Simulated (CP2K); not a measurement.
# C4H11P (tert-butylphosphine) at PBE/DZVP-MOLOPT-SR-GTH (core potential)

What is the energy change on altering one bond length of C4H11P (tert-butylphosphine) at PBE/DZVP-MOLOPT-SR-GTH (core potential)? 

The results are computed with CP2K 2026.2.

1 further run of the same task is left out (set aside as unsound or not needed).

### Step 1. The structure to begin with

C4H11P: 16 atoms, total charge 0, spin state singlet. As SMILES, `CC(C)(C)P`. The shape is that of a PBE0-D4/def2-TZVP optimisation. This is one conformer, not always the lowest.

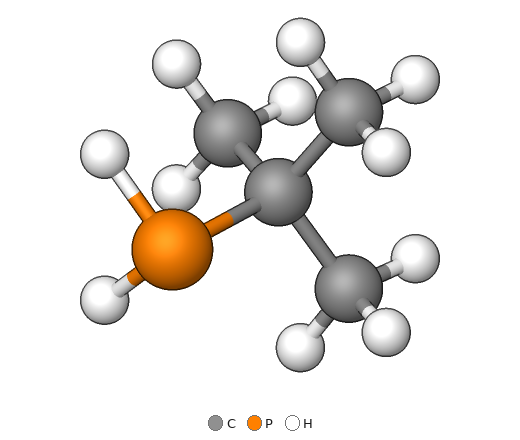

The structure, seen from a chosen angle (carbon grey, phosphorus orange, hydrogen white).

### Step 2. A single-point energy at PBE/DZVP-MOLOPT-SR-GTH (core potential)

The input, qs.inp:

```
&GLOBAL
   PROJECT qs
   RUN_TYPE ENERGY
   PRINT_LEVEL MEDIUM
&END GLOBAL

&FORCE_EVAL
   METHOD QS
   &DFT
      BASIS_SET_FILE_NAME BASIS_MOLOPT
      POTENTIAL_FILE_NAME GTH_POTENTIALS
      &QS
         METHOD GPW
         EPS_DEFAULT 1.0E-10
      &END QS
      &MGRID
         CUTOFF 400
         REL_CUTOFF 50
         NGRIDS 4
      &END MGRID
      &POISSON
         PERIODIC NONE
         POISSON_SOLVER MULTIPOLE
      &END POISSON
      &SCF
         SCF_GUESS ATOMIC
         EPS_SCF 1.0E-06
         MAX_SCF 100
         ADDED_MOS 5
         &DIAGONALIZATION
            ALGORITHM STANDARD
         &END DIAGONALIZATION
         &MIXING
            METHOD BROYDEN_MIXING
            ALPHA 0.3
            NBUFFER 8
         &END MIXING
      &END SCF
      &XC
         &XC_FUNCTIONAL PBE
         &END XC_FUNCTIONAL
      &END XC
      &PRINT
         &MOMENTS
            PERIODIC F
            REFERENCE COM
            MAX_MOMENT 1
         &END MOMENTS
         &MO ON
            ENERGIES T
            OCCUPATION_NUMBERS T
            NDIGITS 6
            &EACH
               QS_SCF 0
            &END EACH
            ADD_LAST NUMERIC
         &END MO
         &HIRSHFELD OFF
         &END HIRSHFELD
      &END PRINT
   &END DFT
   &SUBSYS
      &CELL
         ABC 11.1 10.8 10.8
         PERIODIC NONE
      &END CELL
      &COORD
         C     -0.741780     0.582300    -1.051100
         C      0.035910    -0.030370     0.105610
         C      1.479480     0.466250     0.087120
         C      0.012170    -1.553500     0.003740
         P     -0.680560     0.421300     1.774860
         H     -0.742250     1.673450    -0.997130
         H     -0.290390     0.293200    -2.007510
         H     -1.780850     0.244920    -1.055490
         H      2.060940     0.041070     0.909040
         H      1.529020     1.555730     0.165270
         H      1.962690     0.177600    -0.852030
         H     -1.010560    -1.939840     0.019660
         H      0.562950    -2.019500     0.824670
         H      0.474130    -1.873090    -0.936090
         H     -0.829160     1.815640     1.538880
         H     -2.041750     0.144830     1.470480
      &END COORD
      &TOPOLOGY
         &CENTER_COORDINATES
         &END CENTER_COORDINATES
      &END TOPOLOGY
      &KIND C
         BASIS_SET DZVP-MOLOPT-SR-GTH-q4
         POTENTIAL GTH-PBE-q4
      &END KIND
      &KIND P
         BASIS_SET DZVP-MOLOPT-SR-GTH-q5
         POTENTIAL GTH-PBE-q5
      &END KIND
      &KIND H
         BASIS_SET DZVP-MOLOPT-SR-GTH-q1
         POTENTIAL GTH-PBE-q1
      &END KIND
   &END SUBSYS
&END FORCE_EVAL
```

Launch:

```bash
OMP_NUM_THREADS=1 cp2k.psmp -i qs.inp -o qs.out
```

Output:

```text
CP2K| version string:                                       CP2K version 2026.2
[...]
 GLOBAL| Method name                                                        CP2K
[...]
 GLOBAL| Run type                                                         ENERGY
[...]
 DFT| Spin restricted Kohn-Sham (RKS) calculation                            RKS
 DFT| Multiplicity                                                             1
[...]
 DFT| Charge                                                                   0
[...]
 FUNCTIONAL| PBE:
 QS| Method:                                                                 GPW
[...]
 QS| Density cutoff [a.u.]:                                                200.0
[...]
 QS| Relative density cutoff [a.u.]:                                        25.0
[...]
                             - Atoms:                                         16
[...]
                             - Spherical basis functions:                    120
[...]
 Number of electrons:                                                         32
[...]
     1 NoMix/Diag. 0.30E+00    2.8     0.90759799       -34.2590454616 -3.43E+01
[...]
    17 Broy./Diag. 0.30E+00    4.3     0.00000065       -35.8686810642  1.45E-05
  *** SCF run converged in    17 steps ***
[...]
  Overlap energy of the core charge distribution:               0.00000263106535
  Self energy of the core charge distribution:                -85.25610524147753
  Core Hamiltonian energy:                                     25.92533042838252
  Hartree energy:                                              36.11634466798662
  Exchange-correlation energy:                                -12.65425355019818
  Total energy:                                               -35.86868106424123
[...]
                     Mulliken Population Analysis
 #  Atom  Element  Kind  Atomic population                           Net charge
       1     C        1          4.269249                             -0.269249
       2     C        1          4.005624                             -0.005624
       3     C        1          4.272415                             -0.272415
       4     C        1          4.272401                             -0.272401
       5     P        2          5.055798                             -0.055798
       6     H        3          0.919046                              0.080954
       7     H        3          0.915761                              0.084239
       8     H        3          0.919044                              0.080956
       9     H        3          0.915124                              0.084876
      10     H        3          0.917356                              0.082644
      11     H        3          0.914912                              0.085088
      12     H        3          0.917360                              0.082640
[...]
  Dipole moment [Debye]
    X= -0.5964545E-02 Y=  0.5951835E-01 Z= -0.1339937E+01  Total=      1.3412712
 ENERGY| Total FORCE_EVAL ( QS ) energy [hartree]            -35.868681064241230
[...]
```

It took 75 s on 1 thread of Intel Xeon at 2.70GHz, shared host; peak memory 1.8 GiB.

### Step 3. The distorted shape, same level

The input, molecule.xyz:

```xyz
16

C      0.089511     0.852216    -1.047588
C      0.867201     0.239546     0.109122
C      2.310771     0.736166     0.090632
C      0.843461    -1.283584     0.007252
P      0.150731     0.691216     1.778372
H      0.089041     1.943366    -0.993618
H      0.540901     0.563116    -2.003998
H     -1.780850     0.244920    -1.055490
H      2.892231     0.310986     0.912552
H      2.360311     1.825646     0.168782
H      2.793981     0.447516    -0.848518
H     -0.179269    -1.669924     0.023172
H      1.394241    -1.749584     0.828182
H      1.305421    -1.603174    -0.932578
H      0.002131     2.085556     1.542392
H     -1.210459     0.414746     1.473992
```

The input, job.inp:

```
&FORCE_EVAL
   METHOD QUICKSTEP
   &DFT
      BASIS_SET_FILE_NAME BASIS_MOLOPT
      POTENTIAL_FILE_NAME GTH_POTENTIALS
      CHARGE 0
      MULTIPLICITY 1
      &QS
         METHOD GPW
         EPS_DEFAULT 1.0E-10
      &END QS
      ! real-space grids
      &MGRID
         CUTOFF 400
         REL_CUTOFF 50
         NGRIDS 4
      &END MGRID
      &POISSON
         PERIODIC NONE
         POISSON_SOLVER MULTIPOLE
      &END POISSON
      &SCF
         SCF_GUESS ATOMIC
         EPS_SCF 1.0E-06
         MAX_SCF 40
         &OT ON
            MINIMIZER CG
            PRECONDITIONER FULL_SINGLE_INVERSE
         &END OT
         &OUTER_SCF
            EPS_SCF 1.0E-06
            MAX_SCF 5
         &END OUTER_SCF
      &END SCF
      ! functional
      &XC
         &XC_FUNCTIONAL PBE
         &END XC_FUNCTIONAL
      &END XC
      &PRINT
         &MOMENTS
            PERIODIC F
            REFERENCE COM
            MAX_MOMENT 1
         &END MOMENTS
         &MO_CUBES
            NLUMO 3
            NHOMO -1
            WRITE_CUBE F
         &END MO_CUBES
         &HIRSHFELD OFF
         &END HIRSHFELD
      &END PRINT
   &END DFT
   &SUBSYS
      ! vacuum box
      &CELL
         ABC [angstrom] 11.7 10.8 10.8
         PERIODIC NONE
      &END CELL
      &TOPOLOGY
         COORD_FILE_NAME molecule.xyz
         COORD_FILE_FORMAT XYZ
         &CENTER_COORDINATES
         &END CENTER_COORDINATES
      &END TOPOLOGY
      &KIND C
         BASIS_SET DZVP-MOLOPT-SR-GTH-q4
         POTENTIAL GTH-PBE-q4
      &END KIND
      &KIND P
         BASIS_SET DZVP-MOLOPT-SR-GTH-q5
         POTENTIAL GTH-PBE-q5
      &END KIND
      &KIND H
         BASIS_SET DZVP-MOLOPT-SR-GTH-q1
         POTENTIAL GTH-PBE-q1
      &END KIND
   &END SUBSYS
&END FORCE_EVAL

&GLOBAL
   PROJECT_NAME job
   RUN_TYPE ENERGY
   PRINT_LEVEL MEDIUM
&END GLOBAL
```

Launch:

```bash
OMP_NUM_THREADS=1 cp2k.psmp job.inp > job.out
```

Output (excerpt; [...] marks lines left out):

```text
CP2K| version string:                                       CP2K version 2026.2
[...]
 GLOBAL| Method name                                                        CP2K
[...]
 GLOBAL| Run type                                                         ENERGY
[...]
 DFT| Spin restricted Kohn-Sham (RKS) calculation                            RKS
 DFT| Multiplicity                                                             1
[...]
 DFT| Charge                                                                   0
[...]
 FUNCTIONAL| PBE:
 QS| Method:                                                                 GPW
[...]
 QS| Density cutoff [a.u.]:                                                200.0
[...]
 QS| Relative density cutoff [a.u.]:                                        25.0
[...]
                             - Atoms:                                         16
[...]
                             - Spherical basis functions:                    120
[...]
 Number of electrons:                                                         32
[...]
     1 OT CG       0.80E-01    3.7     0.11856010       -32.5723587662 -3.26E+01
[...]
    32 OT CG       0.11E+00    3.4     0.00000079       -35.7344473350 -1.89E-10
  *** SCF run converged in    32 steps ***
[...]
  Overlap energy of the core charge distribution:               0.00000233830307
  Self energy of the core charge distribution:                -85.25610524147753
  Core Hamiltonian energy:                                     25.65439995191551
  Hartree energy:                                              36.38328424102747
  Exchange-correlation energy:                                -12.51602862474384
  Total energy:                                               -35.73444733497531
[...]
                     Mulliken Population Analysis
 #  Atom  Element  Kind  Atomic population                           Net charge
       1     C        1          4.261552                             -0.261552
       2     C        1          4.041531                             -0.041531
       3     C        1          4.264248                             -0.264248
       4     C        1          4.271033                             -0.271033
[...]
  Dipole moment [Debye]
    X=  0.1041397E+00 Y=  0.4857699E-01 Z= -0.1253995E+01  Total=      1.2592493
[...]
 HOMO - LUMO gap [eV] :    4.035479
 ENERGY| Total FORCE_EVAL ( QS ) energy [hartree]            -35.734447334975314
[...]
```

Wall time 3.1 min (1 thread of Intel Xeon at 2.70GHz, shared host); peak memory 1.1 GiB.

### Step 4. What came out

Level: PBE/DZVP-MOLOPT-SR-GTH (core potential).

```
                                                         quantity         value
                                        first shape: total energy  -35.86868 Eh
                                       first shape: dipole moment        1.34 D
                                         first shape: HOMO energy      -5.76 eV
                                         first shape: LUMO energy       0.23 eV
                                       first shape: HOMO–LUMO gap       5.99 eV
                                    distorted shape: total energy  -35.73445 Eh
                                   distorted shape: dipole moment        1.26 D
                                     distorted shape: HOMO energy      -5.62 eV
                                     distorted shape: LUMO energy      -1.58 eV
                                   distorted shape: HOMO–LUMO gap       4.04 eV
energy change with the C1–H8 bond stretched from 1.092 to 1.966 Å      3.653 eV
```

With the C1–H8 bond stretched from 1.092 to 1.966 Å the energy rises by 3.65 eV (352 kJ/mol). The first shape isn't relaxed at this level, so the change isn't measured from a minimum. A restricted reference can't describe the breaking bond well at this length.
